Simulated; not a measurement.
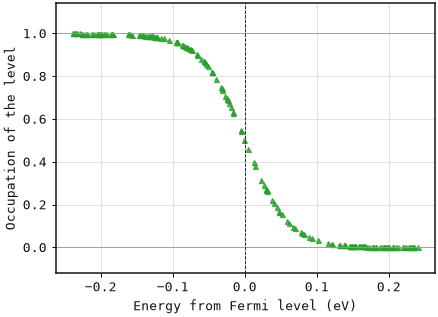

Occupations of the one-electron levels of the k mesh against their energy, from a run on Hg2SbP3, space group Immm, 6 atoms in the cell, Ca2CuO3-71 type type, with the program.

**Name the smearing function and its width.**

Fermi-Dirac smearing with a width of 0.03 eV. The occupations stay between 0 and 1 and have long exponential tails; the slope at the Fermi level is 1/(4 × width).

Time and hardware: the r2SCAN+rVV10 single point behind this took 66 s of wall time on 2 threads of Intel Xeon 6975P-C (Granite Rapids). Shared host; development build.
